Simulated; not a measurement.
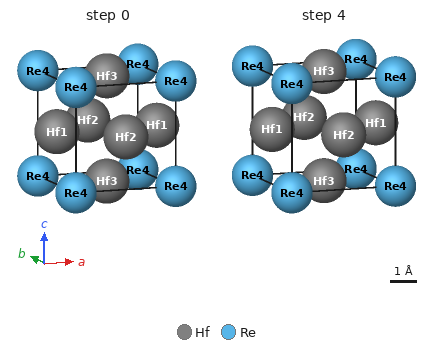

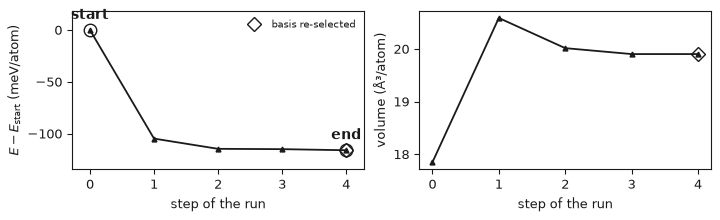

First and last geometry of a relaxation of a crystal of Hf₃Re (built on the Cu3Au (L1_2)_221 type) (coarse preliminary run), with the history of the run. Style: spheres-only. Shown: the cell of the calculation, slightly off an axis.

Case: Cu3Au (L1_2) type (Pm-3m, No. 221).

All numbers below come from DFT PBE, scalar-relativistic, plane waves, PAW.

Input
```yaml
crystal:
  lattice:
    - [4.1485001448, 0.0, 0.0]
    - [0.0, 4.1485001448, 0.0]
    - [0.0, 0.0, 4.1485001448]
  atoms:
    - { symbol: Hf, position: [0.0, 0.5, 0.5] }
    - { symbol: Hf, position: [0.5, 0.0, 0.5] }
    - { symbol: Hf, position: [0.5, 0.5, 0.0] }
    - { symbol: Re, position: [0.0, 0.0, 0.0] }
basis:
  ecutwfc: 420
kpoints:
  mp_grid: { grid: [4, 4, 4] }
hamiltonian:
  xc: pbe
scf:
  occupations: { method: gaussian, width: 0.1 }
  lower_state_search: "off"
output:
  forces: true
  stress: true
  eigenvalues: true
relax:
  adjacent_minimum: "off"
  f_tol: 0.04
  max_steps: 70
  cell: { stress_tol: 0.4 }
```

Run as
```bash
dft run input.yaml --threads 1 --pin off --max-ram 2560MiB --backend cpu --events-out ev --progress --plain --runs-dir out
```

### Read the history and describe the run.

It converged. No atom moves by more than 0.005 Å relative to the cell. The volume changes by +11.5 %, with a = b = c 4.149 → 4.302 Å (+3.7 %). Among the contacts that change: Hf1–Hf2 2.933 → 3.042 Å, Hf1–Re4 2.933 → 3.042 Å. The space group stays Pm-3m (No. 221). Over 3 accepted moves (4 points after the start) the energy falls by 116 meV per atom. All forces vanish by symmetry, so only the cell relaxes. The pressure goes from 19.76 to 0.04 GPa. At 1 point the geometry stayed and the basis and grid were re-selected for the new cell (energy shift of 1.0 meV per atom at most each time). The run took 16 s on 1 thread of Intel(R) Xeon(R) Platinum 8488C (Sapphire Rapids), on a shared host, peak memory 0.41 GiB.

Limits of the set-up: the k-point mesh may be coarse for a cell with partly filled bands.
